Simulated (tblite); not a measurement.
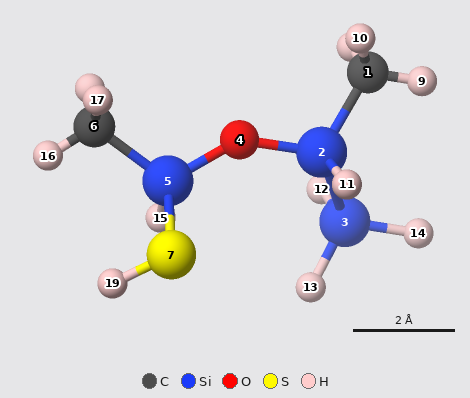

*The input geometry (ball-and-stick view, seen at a tilt; atoms are numbered from 1 in the order of the input).*

Bond lengths as drawn: C–H 1.09 to 1.10 Å, C–Si 1.84 to 1.85 Å, H–S 1.33 Å, H–Si 1.48 to 1.49 Å, O–Si 1.65 to 1.67 Å, Si–Si 2.31 Å and S–Si 2.14 Å.

**Geometry relaxation of C₂H₁₂OSSi₃ (part 1 of 2)**

C₂H₁₂OSSi₃, computed with GFN2-xTB geometry optimisation, gas phase (tblite 0.8.0).

## Input file
```
{"job": {"xc": "GFN2-xTB", "basis": "xTB", "kind": "relax"}, "charge": 0, "multiplicity": 1}
C     -2.372400    -1.488200     0.886900
Si    -1.193100    -0.061400     0.828800
Si    -2.179900     1.661800    -0.359400
O      0.272600    -0.493300     0.166800
Si     1.675900     0.163900    -0.390500
C      2.894100    -1.089500    -0.980300
S      2.572300     1.331100     1.158900
H     -2.592100    -1.853400    -0.113800
H     -3.323600    -1.197400     1.352800
H     -1.973900    -2.318200     1.472600
H     -0.952900     0.392500     2.228800
H     -2.460000     1.212200    -1.754400
H     -1.294700     2.850600    -0.404200
H     -3.475100     2.053300     0.265600
H      1.338200     1.099300    -1.503000
H      3.810500    -0.613500    -1.336500
H      3.183300    -1.770200    -0.168700
H      2.484800    -1.696800    -1.792600
H      3.576000     1.826300     0.434600
```

The first line tells a small driver script what to run in tblite; the rest is the geometry in Å.

Launched with:
```bash
OMP_NUM_THREADS=1 python <driver script> task.json out
```

## The program's output
```
step      E/eV     max force
  0    -626.02627    1.666
  1    -626.11024    0.510
  2    -626.13251    0.325
  3    -626.15169    0.331
  4    -626.16654    0.364
  5    -626.18150    0.319
  6    -626.19211    0.251
  7    -626.20011    0.182
  8    -626.20531    0.180
  9    -626.20925    0.142
 10    -626.21210    0.131
 11    -626.21502    0.135
 12    -626.21886    0.156
 13    -626.22326    0.181
 14    -626.22742    0.152
 15    -626.23079    0.126
 16    -626.23307    0.126
 17    -626.23488    0.135
 18    -626.23686    0.120
 19    -626.23909    0.114
 20    -626.24166    0.138
 21    -626.24436    0.122
 22    -626.24701    0.151
 23    -626.24981    0.140
 24    -626.25272    0.159
 25    -626.25512    0.145
 26    -626.25663    0.085
 27    -626.25754    0.079
 28    -626.25840    0.089
 29    -626.25959    0.105
 30    -626.26102    0.100
 31    -626.26234    0.097
 32    -626.26335    0.070
 33    -626.26415    0.064
 34    -626.26486    0.073
 35    -626.26554    0.058
 36    -626.26618    0.056
 37    -626.26678    0.058
 38    -626.26731    0.061
 39    -626.26772    0.052
 40    -626.26812    0.051
 41    -626.26866    0.074
 42    -626.26950    0.103
 43    -626.27052    0.109
 44    -626.27134    0.081
 45    -626.27184    0.041
 46    -626.27221    0.052
 47    -626.27264    0.061
 48    -626.27312    0.054
 49    -626.27350    0.038
 50    -626.27350    0.038
 51    -626.27364    0.033
 52    -626.27399    0.031
 53    -626.27412    0.036
 54    -626.27436    0.027
 55    -626.27448    0.030
 56    -626.27465    0.039
 57    -626.27488    0.051
 58    -626.27518    0.059
 59    -626.27542    0.041
 60    -626.27556    0.023
 61    -626.27566    0.026
 62    -626.27582    0.047
 63    -626.27603    0.060
 64    -626.27624    0.047
 65    -626.27639    0.030
 66    -626.27652    0.027
 67    -626.27669    0.036
 68    -626.27692    0.051
 69    -626.27720    0.047
 70    -626.27748    0.038
 71    -626.27773    0.037
 72    -626.27796    0.035
 73    -626.27821    0.033
 74    -626.27846    0.038
 75    -626.27875    0.045
 76    -626.27907    0.041
 77    -626.27940    0.045
 78    -626.27967    0.035
 79    -626.27989    0.042
 80    -626.28012    0.049
 81    -626.28037    0.042
 82    -626.28061    0.034
 83    -626.28080    0.028
 84    -626.28098    0.037
 85    -626.28120    0.052
 86    -626.28148    0.049
 87    -626.28175    0.037
 88    -626.28194    0.026
 89    -626.28207    0.030
 90    -626.28219    0.035
 91    -626.28232    0.025
 92    -626.28247    0.035
 93    -626.28265    0.036
 94    -626.28286    0.047
 95    -626.28304    0.047
 96    -626.28320    0.033
 97    -626.28335    0.036
 98    -626.28349    0.033
 99    -626.28364    0.038
100    -626.28381    0.041
101    -626.28400    0.039
102    -626.28421    0.040
103    -626.28438    0.033
104    -626.28450    0.025
105    -626.28461    0.029
106    -626.28474    0.033
107    -626.28492    0.036
108    -626.28507    0.027
109    -626.28517    0.021
110    -626.28523    0.019
111    -626.28531    0.026
112    -626.28543    0.038
113    -626.28561    0.038
114    -626.28577    0.025
115    -626.28586    0.020
116    -626.28591    0.027
117    -626.28597    0.024
118    -626.28606    0.023
119    -626.28615    0.028
120    -626.28622    0.020
121    -626.28629    0.021
122    -626.28637    0.017
123    -626.28645    0.021
124    -626.28651    0.021
125    -626.28657    0.019
126    -626.28661    0.017
127    -626.28667    0.016
128    -626.28674    0.028
129    -626.28684    0.032
130    -626.28694    0.025
131    -626.28703    0.022
132    -626.28710    0.023
133    -626.28715    0.024
134    -626.28718    0.014
135    -626.28720    0.016
136    -626.28722    0.015
137    -626.28726    0.014
138    -626.28727    0.012
139    -626.28729    0.010
140    -626.28730    0.014
141    -626.28732    0.016
142    -626.28734    0.017
143    -626.28737    0.013
144    -626.28739    0.012
145    -626.28740    0.011
146    -626.28741    0.011
147    -626.28743    0.013
148    -626.28745    0.011
149    -626.28747    0.011
150    -626.28749    0.012
151    -626.28752    0.016
152    -626.28754    0.017
153    -626.28757    0.015
154    -626.28759    0.010
155    -626.28760    0.012
156    -626.28762    0.015
157    -626.28763    0.014
158    -626.28765    0.015
159    -626.28768    0.020
160    -626.28773    0.021
161    -626.28778    0.021
162    -626.28782    0.018
163    -626.28787    0.016
164    -626.28791    0.021
165    -626.28798    0.030
166    -626.28806    0.038
167    -626.28816    0.039
168    -626.28828    0.038
169    -626.28843    0.039
170    -626.28857    0.036
171    -626.28867    0.022
172    -626.28873    0.017
173    -626.28876    0.017
174    -626.28879    0.013
175    -626.28881    0.014
176    -626.28883    0.011
177    -626.28885    0.009
178    -626.28886    0.007
179    -626.28888    0.009
180    -626.28889    0.012
181    -626.28892    0.017
182    -626.28896    0.020
183    -626.28901    0.021
184    -626.28909    0.027
185    -626.28919    0.028
186    -626.28931    0.034
187    -626.28950    0.047
188    -626.28977    0.049
189    -626.29007    0.061
190    -626.28808    0.154
191    -626.29040    0.037
192    -626.29055    0.035
193    -626.29102    0.058
194    -626.29127    0.045
195    -626.29164    0.032
196    -626.29204    0.035
197    -626.29219    0.030
198    -626.29237    0.028
199    -626.29279    0.042
200    -626.29297    0.050
201    -626.29333    0.043
202    -626.29361    0.039
203    -626.29408    0.043
204    -626.29433    0.045
205    -626.29462    0.055
206    -626.29491    0.063
207    -626.29527    0.053
208    -626.29537    0.068
209    -626.29588    0.043
210    -626.29616    0.040
211    -626.29672    0.054
212    -626.29695    0.045
213    -626.29723    0.039
214    -626.29740    0.029
215    -626.29756    0.038
216    -626.29775    0.041
217    -626.29792    0.041
218    -626.29805    0.031
219    -626.29817    0.025
220    -626.29829    0.035
221    -626.29838    0.036
222    -626.29846    0.026
223    -626.29854    0.021
224    -626.29861    0.019
225    -626.29868    0.019
226    -626.29875    0.020
227    -626.29882    0.018
228    -626.29891    0.022
229    -626.29900    0.026
230    -626.29909    0.027
231    -626.29915    0.018
232    -626.29922    0.019
233    -626.29929    0.021
234    -626.29938    0.027
235    -626.29946    0.023
236    -626.29953    0.020
237    -626.29958    0.016
238    -626.29964    0.016
239    -626.29969    0.015
240    -626.29974    0.014
241    -626.29979    0.012
242    -626.29983    0.012
243    -626.29987    0.015
244    -626.29993    0.021
245    -626.30001    0.021
246    -626.30009    0.017
247    -626.30018    0.020
248    -626.30028    0.033
249    -626.30042    0.041
250    -626.30058    0.049
251    -626.30073    0.062
252    -626.30089    0.062
253    -626.30105    0.050
254    -626.30131    0.036
255    -626.30148    0.025
256    -626.30166    0.024
257    -626.30175    0.031
258    -626.30185    0.029
259    -626.30194    0.034
260    -626.30208    0.032
261    -626.30215    0.027
262    -626.30222    0.028
263    -626.30226    0.020
264    -626.30230    0.019
265    -626.30233    0.015
266    -626.30236    0.011
267    -626.30237    0.011
268    -626.30239    0.010
269    -626.30240    0.006
270    -626.30241    0.006
271    -626.30241    0.006
272    -626.30242    0.005
273    -626.30243    0.006
274    -626.30244    0.006
275    -626.30244    0.006
276    -626.30245    0.005
277    -626.30246    0.006
278    -626.30246    0.006
279    -626.30247    0.006
280    -626.30248    0.006
281    -626.30249    0.007
282    -626.30250    0.009
283    -626.30251    0.011
284    -626.30252    0.009
285    -626.30253    0.007
286    -626.30254    0.008
287    -626.30256    0.009
288    -626.30258    0.010
289    -626.30260    0.011
290    -626.30262    0.009
291    -626.30263    0.008
292    -626.30264    0.008
293    -626.30265    0.010
294    -626.30266    0.013
295    -626.30267    0.009
296    -626.30269    0.007
297    -626.30269    0.006
298    -626.30270    0.006
299    -626.30270    0.005
300    -626.30270    0.004
```

## Trajectory as extended XYZ (Å, eV, eV/Å), 12 frames, from step=0 to step=300
```
19
Properties=species:S:1:pos:R:3:forces:R:3 step=0 energy=-626.02627
C    -2.3724   -1.4882    0.8869   -0.5150  -0.9430   0.1850
Si   -1.1931   -0.0614    0.8288    0.5940   1.2680   0.2330
Si   -2.1799    1.6618   -0.3594    0.0730  -0.0500  -0.1330
O     0.2726   -0.4933    0.1668    0.4240   0.4530  -0.0510
Si    1.6759    0.1639   -0.3905   -1.5220   0.6550  -0.1700
C     2.8941   -1.0895   -0.9803    0.6340  -1.1020  -0.1460
S     2.5723    1.3311    1.1589    0.0840   0.2450   0.2360
H    -2.5921   -1.8534   -0.1138   -0.0600  -0.1090   0.0720
H    -3.3236   -1.1974    1.3528    0.3980  -0.0160  -0.2040
H    -1.9739   -2.3182    1.4726   -0.1180  -0.0250  -0.1300
H    -0.9529    0.3925    2.2288    0.1970  -0.2340  -0.2450
H    -2.4600    1.2122   -1.7544   -0.0090   0.2970   0.2940
H    -1.2947    2.8506   -0.4042   -0.2970  -0.1600  -0.0910
H    -3.4751    2.0533    0.2656    0.3650  -0.0530  -0.2490
H     1.3382    1.0993   -1.5030   -0.0020  -0.2490   0.4030
H     3.8105   -0.6135   -1.3365   -0.2170  -0.0760   0.0190
H     3.1833   -1.7702   -0.1687   -0.0410   0.0960  -0.2670
H     2.4848   -1.6968   -1.7926    0.1670   0.1320   0.1880
H     3.5760    1.8263    0.4346   -0.1560  -0.1270   0.0550
19
Properties=species:S:1:pos:R:3:forces:R:3 step=27 energy=-626.25754
C    -2.2376   -1.5406    0.8680    0.0030  -0.0520   0.0150
Si   -1.1770    0.0329    0.8720   -0.0310   0.0000  -0.0120
Si   -2.1345    1.7276   -0.3654   -0.0290   0.0130   0.0060
O     0.2186   -0.4050    0.1066    0.0120   0.0070   0.0290
Si    1.5906    0.2268   -0.4427    0.0150  -0.0070  -0.0150
C     2.7875   -1.1484   -0.9367   -0.0220   0.0130   0.0140
S     2.3908    1.4285    1.1580   -0.0060  -0.0060  -0.0340
H    -2.4248   -1.9096   -0.1360    0.0180   0.0210  -0.0410
H    -3.2012   -1.3434    1.3265   -0.0100   0.0130   0.0220
H    -1.7667   -2.3435    1.4251    0.0160  -0.0690   0.0340
H    -0.7534    0.3218    2.2490   -0.0190   0.0310   0.0060
H    -2.4159    1.2968   -1.7451   -0.0050   0.0490   0.0070
H    -1.3341    2.9534   -0.4816   -0.0030  -0.0330   0.0040
H    -3.4240    2.1247    0.2105   -0.0110   0.0170  -0.0100
H     1.2432    1.1328   -1.5330    0.0500   0.0320  -0.0310
H     3.7138   -0.7203   -1.3105   -0.0190  -0.0510  -0.0100
H     3.0319   -1.8002   -0.1021   -0.0040   0.0130   0.0030
H     2.3558   -1.7605   -1.7219    0.0350   0.0050   0.0010
H     3.5274    1.7354    0.5519    0.0090   0.0030   0.0120
19
Properties=species:S:1:pos:R:3:forces:R:3 step=54 energy=-626.27436
C    -2.1680   -1.5966    0.8579    0.0020   0.0030  -0.0020
Si   -1.2141    0.0467    0.8455    0.0160   0.0210  -0.0070
Si   -2.1868    1.7629   -0.3553    0.0030  -0.0050   0.0130
O     0.1945   -0.3082    0.0608    0.0070   0.0100   0.0060
Si    1.5961    0.2652   -0.4782    0.0090  -0.0220  -0.0120
C     2.7405   -1.1795   -0.8999   -0.0020  -0.0070   0.0020
S     2.3804    1.4869    1.1159    0.0000  -0.0130  -0.0130
H    -2.3521   -1.9630   -0.1484    0.0030  -0.0030  -0.0090
H    -3.1311   -1.4679    1.3417   -0.0110   0.0050   0.0030
H    -1.6318   -2.3728    1.3967    0.0120  -0.0130  -0.0090
H    -0.8062    0.3644    2.2239   -0.0090   0.0000  -0.0220
H    -2.4713    1.4131   -1.7556   -0.0050   0.0000   0.0050
H    -1.3283    2.9521   -0.4150   -0.0190   0.0150  -0.0050
H    -3.4666    2.1909    0.2191   -0.0010  -0.0040   0.0110
H     1.3359    1.1489   -1.6125   -0.0010  -0.0020   0.0180
H     3.6887   -0.8207   -1.2897   -0.0030  -0.0020   0.0170
H     2.9478   -1.8047   -0.0355    0.0030   0.0170   0.0140
H     2.2897   -1.8089   -1.6605   -0.0070   0.0050   0.0020
H     3.5729    1.7003    0.5816    0.0040  -0.0060  -0.0120
```

Time and hardware: the GFN2-xTB geometry optimisation behind this (19 atoms in its input) needed 3.6 s (wall time) on one thread of AMD EPYC 7B13. The host was shared, so the time is rough.
